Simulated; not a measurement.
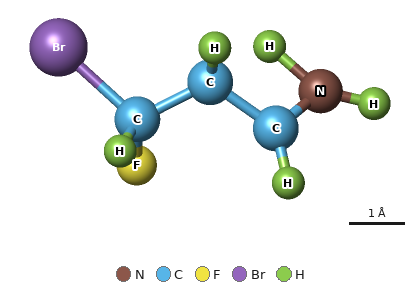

The starting structure (ball-and-stick view, seen on its broad side).

## Molecular dynamics of C3H5BrFN (part 1 of 4)

- system: C3H5BrFN
- method: RHF/def2-SVP

It belongs to a series of runs on one base structure; here: dynamics from the highest image of the converged band.

**Input file**
```yaml
crystal:
  periodic: [false, false, false]
  atoms:
    - { symbol: "N", position_ang: [-1.753328, 0.570137, -0.686025] }
    - { symbol: C, position_ang: [-0.513908, 0.382437, -0.913369] }
    - { symbol: C, position_ang: [0.121164, 0.287621, 0.409199] }
    - { symbol: C, position_ang: [1.188567, -0.741645, 0.58439] }
    - { symbol: F, position_ang: [0.784028, -1.917125, 0.059291] }
    - { symbol: Br, position_ang: [1.602081, -1.00492, 2.479745] }
    - { symbol: H, position_ang: [-1.442479, 0.4217, 0.503702] }
    - { symbol: H, position_ang: [-2.417647, 0.861639, -1.385535] }
    - { symbol: H, position_ang: [-0.096236, 0.323344, -1.918322] }
    - { symbol: H, position_ang: [0.437015, 1.275954, 0.74592] }
    - { symbol: H, position_ang: [2.156145, -0.516243, 0.141605] }
basis:
  gaussian: { orbitals: def2-SVP }
hamiltonian:
  xc: hf
md:
  timestep: 0.5
  n_steps: 200
  ensemble: nve
  temperature: 300.0
  initial_velocities: maxwell_boltzmann
  seed: 3721
```

Machine: 2 threads of Intel Xeon (Granite Rapids), 16 GiB of memory available, shared host.

Launched with:
```bash
dft run input.yaml --threads 2 --pin off --max-ram 3072MiB --backend cpu --events-out ev --progress --plain --runs-dir out
```

**Log**
```
Engine: dft, x86_64-unknown-linux-gnu
Functional definition: HF
  exchange = exact_x
  correlation = 0
1407 factors; integrals over basis functions are off by at most 3.4e-4 eV
mean field evaluation 1: about -77335.3619 eV, gradient 3.5e1 eV
mean field evaluation 2: about -77335.5279 eV, gradient 3.5e1 eV
mean field evaluation 4: about -77338.5542 eV, gradient 4.1e0 eV
mean field evaluation 8: about -77338.6150 eV, gradient 6.8e-4 eV
mean field -77338.61499612 eV, -2842.1416791115 hartree, gradient 1.7e-5 eV, S^2 0.000000; 0 other end points of the search recorded, 0 dependent functions left out
the calculation of the forces begins
reference -77338.61499612 eV, -2842.1416791115 hartree; 37, 37 occupied and 90, 90 virtual orbitals, 1407 factors
md step     0: t =     0.00 fs  T =   300.0 K  F+E_penalty+E_count = -77338.61499612 eV  E_kin = 0.349002 eV  conserved = -77338.26599413 eV  (39 SCF iters)
these checks for a lower state are left out or cut short: starts, cluster_reference, orbital_swaps, neighbouring_geometries, increment
1407 factors; integrals over basis functions are off by at most 3.5e-4 eV
mean field evaluation 16: about -77338.6021 eV, gradient 4.6e-3 eV
mean field -77338.60210006 eV, -2842.1412051899 hartree, gradient 5.7e-5 eV, S^2 0.000000; 0 other end points of the search recorded, 0 dependent functions left out
the calculation of the forces begins
reference -77338.60210006 eV, -2842.1412051899 hartree; 37, 37 occupied and 90, 90 virtual orbitals, 1407 factors
md step     1: t =     0.50 fs  T =   289.3 K  F+E_penalty+E_count = -77338.60210006 eV  E_kin = 0.336503 eV  conserved = -77338.26559685 eV  (39 SCF iters)
[... from here on the SCF iterations and repeated set-up lines of each step are left out, up to the last step ...]
md step     2: t =     1.00 fs  T =   261.1 K  F+E_penalty+E_count = -77338.56852965 eV  E_kin = 0.303749 eV  conserved = -77338.26478075 eV  (39 SCF iters)
md step     3: t =     1.50 fs  T =   226.0 K  F+E_penalty+E_count = -77338.52680935 eV  E_kin = 0.262947 eV  conserved = -77338.26386253 eV  (39 SCF iters)
md step     4: t =     2.00 fs  T =   196.1 K  F+E_penalty+E_count = -77338.49128352 eV  E_kin = 0.228166 eV  conserved = -77338.26311759 eV  (39 SCF iters)
md step     5: t =     2.50 fs  T =   181.4 K  F+E_penalty+E_count = -77338.47370169 eV  E_kin = 0.210978 eV  conserved = -77338.26272356 eV  (39 SCF iters)
md step     6: t =     3.00 fs  T =   187.0 K  F+E_penalty+E_count = -77338.48032910 eV  E_kin = 0.217592 eV  conserved = -77338.26273736 eV  (39 SCF iters)
md step     7: t =     3.50 fs  T =   213.1 K  F+E_penalty+E_count = -77338.51102193 eV  E_kin = 0.247931 eV  conserved = -77338.26309052 eV  (40 SCF iters)
md step     8: t =     4.00 fs  T =   255.1 K  F+E_penalty+E_count = -77338.56035842 eV  E_kin = 0.296755 eV  conserved = -77338.26360378 eV  (39 SCF iters)
md step     9: t =     4.50 fs  T =   306.5 K  F+E_penalty+E_count = -77338.62058678 eV  E_kin = 0.356560 eV  conserved = -77338.26402688 eV  (39 SCF iters)
md step    10: t =     5.00 fs  T =   362.4 K  F+E_penalty+E_count = -77338.68570079 eV  E_kin = 0.421570 eV  conserved = -77338.26413037 eV  (40 SCF iters)
md step    11: t =     5.50 fs  T =   422.3 K  F+E_penalty+E_count = -77338.75511807 eV  E_kin = 0.491241 eV  conserved = -77338.26387724 eV  (39 SCF iters)
md step    12: t =     6.00 fs  T =   490.5 K  F+E_penalty+E_count = -77338.83429151 eV  E_kin = 0.570674 eV  conserved = -77338.26361752 eV  (40 SCF iters)
md step    13: t =     6.50 fs  T =   572.1 K  F+E_penalty+E_count = -77338.92957745 eV  E_kin = 0.665548 eV  conserved = -77338.26402945 eV  (40 SCF iters)
md step    14: t =     7.00 fs  T =   664.6 K  F+E_penalty+E_count = -77339.03863931 eV  E_kin = 0.773145 eV  conserved = -77338.26549417 eV  (39 SCF iters)
md step    15: t =     7.50 fs  T =   755.1 K  F+E_penalty+E_count = -77339.14562157 eV  E_kin = 0.878480 eV  conserved = -77338.26714174 eV  (40 SCF iters)
md step    16: t =     8.00 fs  T =   831.1 K  F+E_penalty+E_count = -77339.23375313 eV  E_kin = 0.966823 eV  conserved = -77338.26692986 eV  (39 SCF iters)
md step    17: t =     8.50 fs  T =   900.6 K  F+E_penalty+E_count = -77339.31191801 eV  E_kin = 1.047670 eV  conserved = -77338.26424815 eV  (40 SCF iters)
md step    18: t =     9.00 fs  T =   994.0 K  F+E_penalty+E_count = -77339.41895270 eV  E_kin = 1.156417 eV  conserved = -77338.26253596 eV  (39 SCF iters)
md step    19: t =     9.50 fs  T =  1127.0 K  F+E_penalty+E_count = -77339.57642960 eV  E_kin = 1.311095 eV  conserved = -77338.26533426 eV  (41 SCF iters)
md step    20: t =    10.00 fs  T =  1267.4 K  F+E_penalty+E_count = -77339.74460699 eV  E_kin = 1.474423 eV  conserved = -77338.27018384 eV  (38 SCF iters)
md step    21: t =    10.50 fs  T =  1360.8 K  F+E_penalty+E_count = -77339.85537323 eV  E_kin = 1.583071 eV  conserved = -77338.27230189 eV  (39 SCF iters)
md step    22: t =    11.00 fs  T =  1380.7 K  F+E_penalty+E_count = -77339.87693105 eV  E_kin = 1.606181 eV  conserved = -77338.27075024 eV  (39 SCF iters)
md step    23: t =    11.50 fs  T =  1343.2 K  F+E_penalty+E_count = -77339.83019777 eV  E_kin = 1.562648 eV  conserved = -77338.26754966 eV  (39 SCF iters)
md step    24: t =    12.00 fs  T =  1287.5 K  F+E_penalty+E_count = -77339.76244258 eV  E_kin = 1.497832 eV  conserved = -77338.26461019 eV  (39 SCF iters)
md step    25: t =    12.50 fs  T =  1251.9 K  F+E_penalty+E_count = -77339.71906751 eV  E_kin = 1.456329 eV  conserved = -77338.26273875 eV  (39 SCF iters)
md step    26: t =    13.00 fs  T =  1262.1 K  F+E_penalty+E_count = -77339.73020875 eV  E_kin = 1.468232 eV  conserved = -77338.26197637 eV  (39 SCF iters)
md step    27: t =    13.50 fs  T =  1329.7 K  F+E_penalty+E_count = -77339.80895688 eV  E_kin = 1.546877 eV  conserved = -77338.26207957 eV  (38 SCF iters)
md step    28: t =    14.00 fs  T =  1454.0 K  F+E_penalty+E_count = -77339.95436249 eV  E_kin = 1.691510 eV  conserved = -77338.26285289 eV  (39 SCF iters)
md step    29: t =    14.50 fs  T =  1624.4 K  F+E_penalty+E_count = -77340.15412234 eV  E_kin = 1.889770 eV  conserved = -77338.26435273 eV  (37 SCF iters)
md step    30: t =    15.00 fs  T =  1819.9 K  F+E_penalty+E_count = -77340.38398693 eV  E_kin = 2.117108 eV  conserved = -77338.26687910 eV  (37 SCF iters)
md step    31: t =    15.50 fs  T =  2006.2 K  F+E_penalty+E_count = -77340.60440982 eV  E_kin = 2.333845 eV  conserved = -77338.27056489 eV  (37 SCF iters)
md step    32: t =    16.00 fs  T =  2137.4 K  F+E_penalty+E_count = -77340.76097505 eV  E_kin = 2.486479 eV  conserved = -77338.27449601 eV  (37 SCF iters)
md step    33: t =    16.50 fs  T =  2170.8 K  F+E_penalty+E_count = -77340.80129590 eV  E_kin = 2.525390 eV  conserved = -77338.27590619 eV  (36 SCF iters)
md step    34: t =    17.00 fs  T =  2102.2 K  F+E_penalty+E_count = -77340.71712450 eV  E_kin = 2.445599 eV  conserved = -77338.27152576 eV  (37 SCF iters)
md step    35: t =    17.50 fs  T =  1996.6 K  F+E_penalty+E_count = -77340.58589547 eV  E_kin = 2.322760 eV  conserved = -77338.26313567 eV  (36 SCF iters)
md step    36: t =    18.00 fs  T =  1955.5 K  F+E_penalty+E_count = -77340.53473096 eV  E_kin = 2.274886 eV  conserved = -77338.25984522 eV  (36 SCF iters)
md step    37: t =    18.50 fs  T =  2016.7 K  F+E_penalty+E_count = -77340.61197958 eV  E_kin = 2.346151 eV  conserved = -77338.26582881 eV  (35 SCF iters)
md step    38: t =    19.00 fs  T =  2113.2 K  F+E_penalty+E_count = -77340.73164925 eV  E_kin = 2.458365 eV  conserved = -77338.27328382 eV  (36 SCF iters)
md step    39: t =    19.50 fs  T =  2151.0 K  F+E_penalty+E_count = -77340.77778000 eV  E_kin = 2.502333 eV  conserved = -77338.27544673 eV  (35 SCF iters)
md step    40: t =    20.00 fs  T =  2090.8 K  F+E_penalty+E_count = -77340.70541184 eV  E_kin = 2.432261 eV  conserved = -77338.27315099 eV  (35 SCF iters)
md step    41: t =    20.50 fs  T =  1950.6 K  F+E_penalty+E_count = -77340.53879940 eV  E_kin = 2.269236 eV  conserved = -77338.26956358 eV  (35 SCF iters)
md step    42: t =    21.00 fs  T =  1771.9 K  F+E_penalty+E_count = -77340.32774566 eV  E_kin = 2.061276 eV  conserved = -77338.26646957 eV  (36 SCF iters)
md step    43: t =    21.50 fs  T =  1594.1 K  F+E_penalty+E_count = -77340.11876080 eV  E_kin = 1.854501 eV  conserved = -77338.26425942 eV  (37 SCF iters)
md step    44: t =    22.00 fs  T =  1447.4 K  F+E_penalty+E_count = -77339.94656329 eV  E_kin = 1.683769 eV  conserved = -77338.26279444 eV  (36 SCF iters)
md step    45: t =    22.50 fs  T =  1351.7 K  F+E_penalty+E_count = -77339.83450180 eV  E_kin = 1.572507 eV  conserved = -77338.26199497 eV  (36 SCF iters)
md step    46: t =    23.00 fs  T =  1317.6 K  F+E_penalty+E_count = -77339.79489442 eV  E_kin = 1.532804 eV  conserved = -77338.26209000 eV  (36 SCF iters)
md step    47: t =    23.50 fs  T =  1342.5 K  F+E_penalty+E_count = -77339.82532521 eV  E_kin = 1.561762 eV  conserved = -77338.26356354 eV  (37 SCF iters)
md step    48: t =    24.00 fs  T =  1405.6 K  F+E_penalty+E_count = -77339.90189864 eV  E_kin = 1.635137 eV  conserved = -77338.26676173 eV  (37 SCF iters)
md step    49: t =    24.50 fs  T =  1465.2 K  F+E_penalty+E_count = -77339.97568535 eV  E_kin = 1.704487 eV  conserved = -77338.27119807 eV  (37 SCF iters)
md step    50: t =    25.00 fs  T =  1468.4 K  F+E_penalty+E_count = -77339.98297466 eV  E_kin = 1.708279 eV  conserved = -77338.27469586 eV  (36 SCF iters)
md step    51: t =    25.50 fs  T =  1381.8 K  F+E_penalty+E_count = -77339.88084478 eV  E_kin = 1.607517 eV  conserved = -77338.27332744 eV  (37 SCF iters)
md step    52: t =    26.00 fs  T =  1236.1 K  F+E_penalty+E_count = -77339.70316516 eV  E_kin = 1.437971 eV  conserved = -77338.26519376 eV  (37 SCF iters)
md step    53: t =    26.50 fs  T =  1134.6 K  F+E_penalty+E_count = -77339.57706648 eV  E_kin = 1.319916 eV  conserved = -77338.25715010 eV  (37 SCF iters)
md step    54: t =    27.00 fs  T =  1168.6 K  F+E_penalty+E_count = -77339.61872675 eV  E_kin = 1.359495 eV  conserved = -77338.25923184 eV  (36 SCF iters)
md step    55: t =    27.50 fs  T =  1315.9 K  F+E_penalty+E_count = -77339.79919880 eV  E_kin = 1.530890 eV  conserved = -77338.26830916 eV  (36 SCF iters)
md step    56: t =    28.00 fs  T =  1470.5 K  F+E_penalty+E_count = -77339.98475068 eV  E_kin = 1.710741 eV  conserved = -77338.27400929 eV  (37 SCF iters)
md step    57: t =    28.50 fs  T =  1552.4 K  F+E_penalty+E_count = -77340.07970937 eV  E_kin = 1.805918 eV  conserved = -77338.27379155 eV  (35 SCF iters)
md step    58: t =    29.00 fs  T =  1549.8 K  F+E_penalty+E_count = -77340.07391623 eV  E_kin = 1.802992 eV  conserved = -77338.27092429 eV  (35 SCF iters)
md step    59: t =    29.50 fs  T =  1491.2 K  F+E_penalty+E_count = -77340.00290044 eV  E_kin = 1.734828 eV  conserved = -77338.26807216 eV  (35 SCF iters)
md step    60: t =    30.00 fs  T =  1411.3 K  F+E_penalty+E_count = -77339.90778870 eV  E_kin = 1.641803 eV  conserved = -77338.26598599 eV  (35 SCF iters)
md step    61: t =    30.50 fs  T =  1338.0 K  F+E_penalty+E_count = -77339.82104059 eV  E_kin = 1.556514 eV  conserved = -77338.26452640 eV  (36 SCF iters)
md step    62: t =    31.00 fs  T =  1291.9 K  F+E_penalty+E_count = -77339.76642511 eV  E_kin = 1.502936 eV  conserved = -77338.26348936 eV  (39 SCF iters)
md step    63: t =    31.50 fs  T =  1287.8 K  F+E_penalty+E_count = -77339.76106081 eV  E_kin = 1.498161 eV  conserved = -77338.26289977 eV  (36 SCF iters)
md step    64: t =    32.00 fs  T =  1333.7 K  F+E_penalty+E_count = -77339.81460683 eV  E_kin = 1.551589 eV  conserved = -77338.26301807 eV  (36 SCF iters)
md step    65: t =    32.50 fs  T =  1427.8 K  F+E_penalty+E_count = -77339.92525096 eV  E_kin = 1.661023 eV  conserved = -77338.26422795 eV  (36 SCF iters)
md step    66: t =    33.00 fs  T =  1553.7 K  F+E_penalty+E_count = -77340.07428260 eV  E_kin = 1.807469 eV  conserved = -77338.26681362 eV  (36 SCF iters)
md step    67: t =    33.50 fs  T =  1678.4 K  F+E_penalty+E_count = -77340.22299932 eV  E_kin = 1.952519 eV  conserved = -77338.27047991 eV  (36 SCF iters)
md step    68: t =    34.00 fs  T =  1758.7 K  F+E_penalty+E_count = -77340.31949439 eV  E_kin = 2.045986 eV  conserved = -77338.27350821 eV  (36 SCF iters)
md step    69: t =    34.50 fs  T =  1765.8 K  F+E_penalty+E_count = -77340.32672592 eV  E_kin = 2.054258 eV  conserved = -77338.27246801 eV  (35 SCF iters)
md step    70: t =    35.00 fs  T =  1723.9 K  F+E_penalty+E_count = -77340.27099757 eV  E_kin = 2.005489 eV  conserved = -77338.26550894 eV  (37 SCF iters)
md step    71: t =    35.50 fs  T =  1719.5 K  F+E_penalty+E_count = -77340.25902876 eV  E_kin = 2.000411 eV  conserved = -77338.25861786 eV  (37 SCF iters)
md step    72: t =    36.00 fs  T =  1828.3 K  F+E_penalty+E_count = -77340.38792792 eV  E_kin = 2.126974 eV  conserved = -77338.26095408 eV  (35 SCF iters)
md step    73: t =    36.50 fs  T =  2023.9 K  F+E_penalty+E_count = -77340.62423251 eV  E_kin = 2.354450 eV  conserved = -77338.26978260 eV  (36 SCF iters)
md step    74: t =    37.00 fs  T =  2204.1 K  F+E_penalty+E_count = -77340.83937533 eV  E_kin = 2.564147 eV  conserved = -77338.27522861 eV  (36 SCF iters)
md step    75: t =    37.50 fs  T =  2294.7 K  F+E_penalty+E_count = -77340.94412834 eV  E_kin = 2.669534 eV  conserved = -77338.27459403 eV  (36 SCF iters)
md step    76: t =    38.00 fs  T =  2290.9 K  F+E_penalty+E_count = -77340.93626287 eV  E_kin = 2.665135 eV  conserved = -77338.27112801 eV  (35 SCF iters)
md step    77: t =    38.50 fs  T =  2228.8 K  F+E_penalty+E_count = -77340.86069487 eV  E_kin = 2.592870 eV  conserved = -77338.26782521 eV  (36 SCF iters)
md step    78: t =    39.00 fs  T =  2148.5 K  F+E_penalty+E_count = -77340.76511500 eV  E_kin = 2.499383 eV  conserved = -77338.26573181 eV  (36 SCF iters)
md step    79: t =    39.50 fs  T =  2077.7 K  F+E_penalty+E_count = -77340.68176096 eV  E_kin = 2.417039 eV  conserved = -77338.26472167 eV  (35 SCF iters)
md step    80: t =    40.00 fs  T =  2031.2 K  F+E_penalty+E_count = -77340.62730560 eV  E_kin = 2.362934 eV  conserved = -77338.26437176 eV  (35 SCF iters)
md step    81: t =    40.50 fs  T =  2014.7 K  F+E_penalty+E_count = -77340.60819067 eV  E_kin = 2.343764 eV  conserved = -77338.26442668 eV  (35 SCF iters)
md step    82: t =    41.00 fs  T =  2027.9 K  F+E_penalty+E_count = -77340.62408198 eV  E_kin = 2.359148 eV  conserved = -77338.26493440 eV  (35 SCF iters)
md step    83: t =    41.50 fs  T =  2063.9 K  F+E_penalty+E_count = -77340.66715720 eV  E_kin = 2.400982 eV  conserved = -77338.26617521 eV  (35 SCF iters)
md step    84: t =    42.00 fs  T =  2106.0 K  F+E_penalty+E_count = -77340.71835375 eV  E_kin = 2.449949 eV  conserved = -77338.26840461 eV  (37 SCF iters)
md step    85: t =    42.50 fs  T =  2126.2 K  F+E_penalty+E_count = -77340.74476177 eV  E_kin = 2.473465 eV  conserved = -77338.27129645 eV  (35 SCF iters)
md step    86: t =    43.00 fs  T =  2091.9 K  F+E_penalty+E_count = -77340.70666520 eV  E_kin = 2.433562 eV  conserved = -77338.27310327 eV  (36 SCF iters)
md step    87: t =    43.50 fs  T =  1989.5 K  F+E_penalty+E_count = -77340.58517481 eV  E_kin = 2.314464 eV  conserved = -77338.27071042 eV  (35 SCF iters)
md step    88: t =    44.00 fs  T =  1857.8 K  F+E_penalty+E_count = -77340.42467578 eV  E_kin = 2.161304 eV  conserved = -77338.26337196 eV  (35 SCF iters)
md step    89: t =    44.50 fs  T =  1785.1 K  F+E_penalty+E_count = -77340.33446176 eV  E_kin = 2.076658 eV  conserved = -77338.25780419 eV  (35 SCF iters)
md step    90: t =    45.00 fs  T =  1831.2 K  F+E_penalty+E_count = -77340.39180379 eV  E_kin = 2.130300 eV  conserved = -77338.26150399 eV  (35 SCF iters)
md step    91: t =    45.50 fs  T =  1954.9 K  F+E_penalty+E_count = -77340.54437295 eV  E_kin = 2.274205 eV  conserved = -77338.27016796 eV  (35 SCF iters)
md step    92: t =    46.00 fs  T =  2055.6 K  F+E_penalty+E_count = -77340.66622051 eV  E_kin = 2.391325 eV  conserved = -77338.27489572 eV  (36 SCF iters)
md step    93: t =    46.50 fs  T =  2068.2 K  F+E_penalty+E_count = -77340.68001137 eV  E_kin = 2.406045 eV  conserved = -77338.27396604 eV  (35 SCF iters)
md step    94: t =    47.00 fs  T =  1994.0 K  F+E_penalty+E_count = -77340.59015359 eV  E_kin = 2.319724 eV  conserved = -77338.27042932 eV  (36 SCF iters)
md step    95: t =    47.50 fs  T =  1871.7 K  F+E_penalty+E_count = -77340.44426302 eV  E_kin = 2.177389 eV  conserved = -77338.26687386 eV  (35 SCF iters)
md step    96: t =    48.00 fs  T =  1745.0 K  F+E_penalty+E_count = -77340.29438030 eV  E_kin = 2.030061 eV  conserved = -77338.26431964 eV  (36 SCF iters)
md step    97: t =    48.50 fs  T =  1647.4 K  F+E_penalty+E_count = -77340.17943919 eV  E_kin = 1.916515 eV  conserved = -77338.26292442 eV  (36 SCF iters)
md step    98: t =    49.00 fs  T =  1597.8 K  F+E_penalty+E_count = -77340.12135843 eV  E_kin = 1.858808 eV  conserved = -77338.26255031 eV  (37 SCF iters)
md step    99: t =    49.50 fs  T =  1601.8 K  F+E_penalty+E_count = -77340.12645621 eV  E_kin = 1.863479 eV  conserved = -77338.26297672 eV  (37 SCF iters)
md step   100: t =    50.00 fs  T =  1654.3 K  F+E_penalty+E_count = -77340.18852143 eV  E_kin = 1.924510 eV  conserved = -77338.26401127 eV  (36 SCF iters)
md step   101: t =    50.50 fs  T =  1741.6 K  F+E_penalty+E_count = -77340.29163305 eV  E_kin = 2.026021 eV  conserved = -77338.26561174 eV  (36 SCF iters)
md step   102: t =    51.00 fs  T =  1842.2 K  F+E_penalty+E_count = -77340.41103852 eV  E_kin = 2.143129 eV  conserved = -77338.26790986 eV  (35 SCF iters)
md step   103: t =    51.50 fs  T =  1926.6 K  F+E_penalty+E_count = -77340.51213745 eV  E_kin = 2.241234 eV  conserved = -77338.27090391 eV  (35 SCF iters)
md step   104: t =    52.00 fs  T =  1959.0 K  F+E_penalty+E_count = -77340.55261408 eV  E_kin = 2.278984 eV  conserved = -77338.27363042 eV  (35 SCF iters)
md step   105: t =    52.50 fs  T =  1913.6 K  F+E_penalty+E_count = -77340.49956261 eV  E_kin = 2.226221 eV  conserved = -77338.27334185 eV  (38 SCF iters)
md step   106: t =    53.00 fs  T =  1807.4 K  F+E_penalty+E_count = -77340.36985749 eV  E_kin = 2.102571 eV  conserved = -77338.26728633 eV  (35 SCF iters)
md step   107: t =    53.50 fs  T =  1721.6 K  F+E_penalty+E_count = -77340.26178429 eV  E_kin = 2.002814 eV  conserved = -77338.25897002 eV  (36 SCF iters)
md step   108: t =    54.00 fs  T =  1751.3 K  F+E_penalty+E_count = -77340.29576069 eV  E_kin = 2.037367 eV  conserved = -77338.25839339 eV  (36 SCF iters)
```

Time and hardware: the run behind this (11 atoms in its input) took 5.1 min of wall time on 2 threads of Intel Xeon 6975P-C (Granite Rapids). The machine was shared with other jobs. The program was a development build.
